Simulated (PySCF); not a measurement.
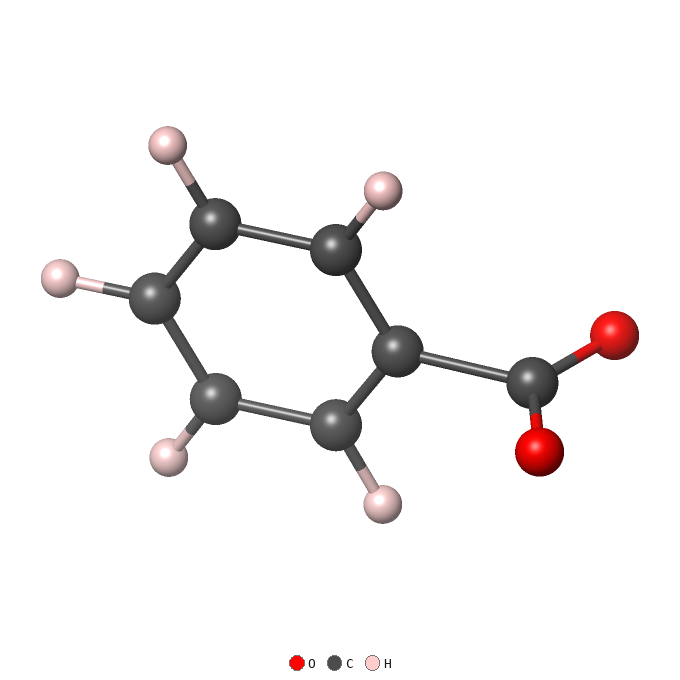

State: charge −1, singlet. Geometry: an image of a reaction path computed with GFN2-xTB, not a minimum. Method: PBE0/pcSseg-1, gas phase (PySCF 2.14.0).

Estimate the HOMO energy (Kohn–Sham orbital).

−1.41 eV.

The PBE0/pcSseg-1 NMR shielding run behind this (14 atoms in its input) needed 55 s of wall time on one thread of Intel Xeon at 2.5 GHz, with a peak memory of 0.83 GiB. The host was shared, so the time is rough.
